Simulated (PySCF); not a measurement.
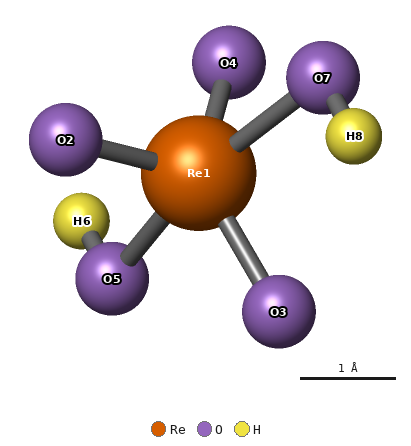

*The structure as given in the input (ball-and-stick view, seen at a tilt; atoms are numbered from 1 in the order of the input). Sticks mark near contacts.*

Bond lengths as drawn: H–O 0.98 Å and O–Re 1.75 to 2.00 Å.

# Single-point calculation, with input and output: ReH2O5

System: ReH2O5.
Method: RKS PBE, Re def2-SVP with ECP60, O def2-SVP, H def2-SVP; non-relativistic Hamiltonian with a scalar-relativistic core potential; density fitting (PySCF 2.14.0).

Input file
```python
mol = gto.M(atom='''
Re     0.00360    -0.01205     0.07781
O     -0.84235    -0.04605     1.60580
O     -1.03192    -0.20602    -1.33344
O      1.74487     0.21147     0.21765
O     -0.14295     1.95401    -0.24214
H      0.62318     2.36801     0.19917
O      0.38538    -1.96954    -0.03995
H     -0.38051    -2.37218    -0.49156''',
    basis={'Re': 'def2-SVP', 'O': 'def2-SVP', 'H': 'def2-SVP'},
    ecp={'Re': 'def2-SVP'},
    charge=0, spin=0)
mf = dft.RKS(mol, xc='PBE')
mf.grids.atom_grid = (50, 194)  # f atoms: at least (60, 302), unpruned
mf = mf.density_fit()  # Re def2-universal-JKFIT, O def2-universal-JKFIT, H def2-universal-JKFIT
mf.conv_tol = 1e-08; mf.max_cycle = 73
mf.kernel(dm0)
```

The script is an equivalent of the set-up of the self-consistent field. The run itself was carried out by a driver, which started from the orbitals of the step before it where there was one and computed the further properties.

Hardware: 2 threads of Arm Neoverse V1, 24 GiB of memory available, shared host.

Launched with:
```bash
OMP_NUM_THREADS=2 python <driver script>
```

Log
```
RuntimeError: Electron number 57 and spin 0 are not consistent
Note mol.spin = 2S = Nalpha - Nbeta, not 2S+1
```

What the run reported

```csv
quantity,value
outcome,refused by the program
```

What went wrong

Some settings of this run were drawn to be unusual or wrong. The program refused the input: “Electron number 57 and spin 0 are not consistent Note mol.spin = 2S = Nalpha - Nbeta, not 2S+1”
